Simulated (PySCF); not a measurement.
## Electronic structure of C8H10AlN (SMILES CC#[N+][AlH2-][c]1ccccc1) in real space

Input file:

```
{"job": {"kind": "nmr", "xc": "PBE0", "basis": "pcSseg-1"}, "charge": 0, "multiplicity": 1}
C      3.436867     0.768690    -1.369273
C      2.710263    -0.295850    -0.764523
N      2.127382    -1.166480    -0.295254
Al     0.759238    -1.811208     1.004005
C     -0.687309    -0.511806     0.489761
C     -0.695525     0.882148     0.604479
C     -1.799587     1.636619     0.248863
C     -2.937167     1.012977    -0.238445
C     -2.964454    -0.366127    -0.365321
C     -1.853845    -1.107095    -0.004159
H      3.095100     1.717595    -0.955786
H      3.264764     0.762126    -2.445621
H      4.502201     0.649283    -1.170894
H      1.662631    -1.516409     2.251456
H      0.488011    -3.294023     0.618117
H      0.188365     1.379669     0.991550
H     -1.779933     2.714511     0.349042
H     -3.800605     1.601500    -0.516697
H     -3.852309    -0.855467    -0.744099
H     -1.869235    -2.189977    -0.099932
```

Command:

```sh
OMP_NUM_THREADS=1 python probes_run.py task.json out
```

Geometry: GFN2-xTB.

Theory: PySCF 2.14.0, PBE0/pcSseg-1, SCF density, gas phase, non-relativistic.

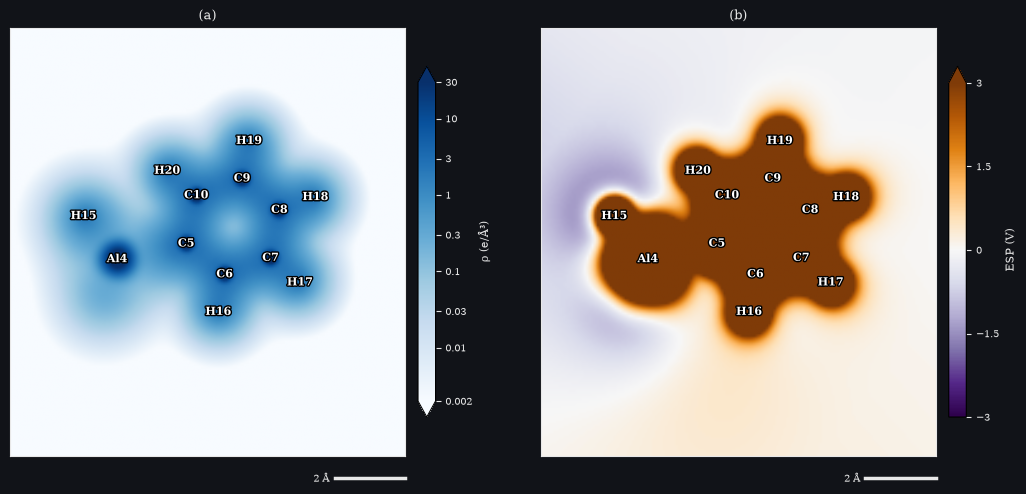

Figure 1. (a) total electron density; (b) molecular electrostatic potential on the plane of atoms C6, C5 and C10.

> What does the map show?

Atoms in the plane: Al, C and H. C–C (1.38 Å): ρ at the midpoint is about 2.1 e/Å³. C–Al (2.01 Å): ρ is about 0.66 e/Å³ halfway. C–H (1.08 Å): ρ is about 2 e/Å³ halfway. C–C (1.40 Å): ρ at the midpoint is about 2 e/Å³. Al–H (1.56 Å): the density is about 0.56 e/Å³ at the midpoint. In this plane, outside the dense part of the molecule, the potential is most negative (−1.4 V) near H15.

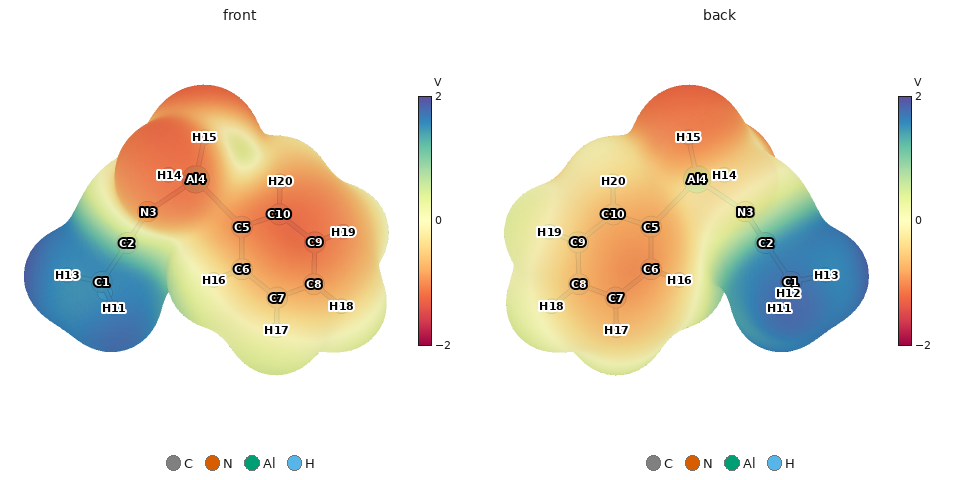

Figure 2. The molecular electrostatic potential painted on the density surface at 0.001 e/bohr³, seen from the front and from behind; the colour scale runs from red (negative) to blue (positive).

> Which sites attract a positive test charge, and which a negative one?

A positive charge is drawn to the negative regions and a negative charge to the positive ones. The most negative region (about −1.2 V) lies over the C and H atoms, the most positive (about +1.8 V) over H11, H12 and H13.

Timing: the PBE0/pcSseg-1 NMR shielding run behind this (20 atoms in its input) took 65 s of wall time on one thread of Arm Neoverse V2, with a peak memory of 0.99 GiB. The host was shared with other jobs.
